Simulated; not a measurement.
# Au on the Ga site in GaN: how the atoms around it move

Au on the Ga site in GaN, a crystal with space group F4̄3m: neutral, in a supercell of 54 atoms. The atoms were relaxed with r²SCAN.

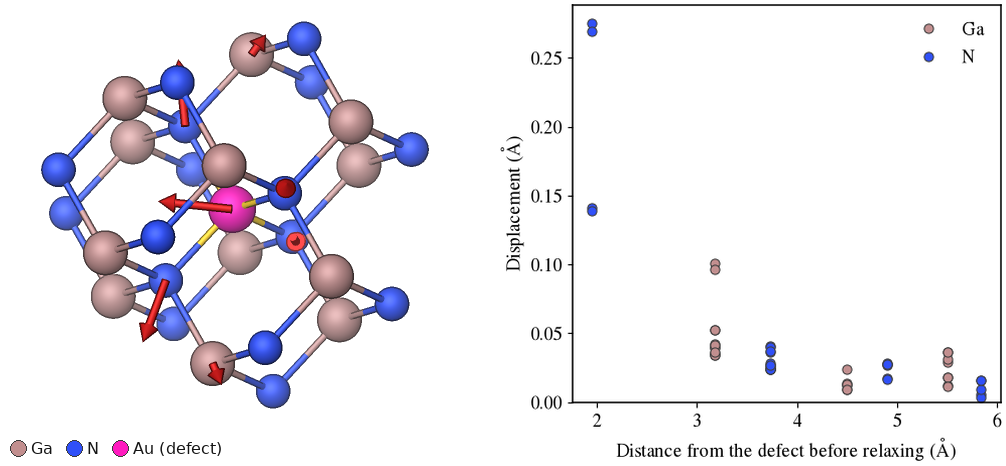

Left: the surroundings of the defect before relaxing, with arrows 5 times as long as the displacements. Right: how far each other atom moves.

The nearest neighbours of the Au atom are four N. Their distance from it grows from 1.95 to 2.15 Å on average. They don't all do so alike: afterwards they lie between 2.06 and 2.25 Å away. Au itself leaves the site's centre by 0.30 Å. The largest displacement of another atom is 0.28 Å; beyond 4.8 Å, half the shortest distance between a defect and its periodic image, no atom moves by more than 0.04 Å.

The run (relaxation of atoms, r2SCAN, Ga26AuN27, 54 atoms, k-mesh 2×2×2, cutoff 500 eV) took 16 min on 8 threads of Arm Neoverse N1, shared host.
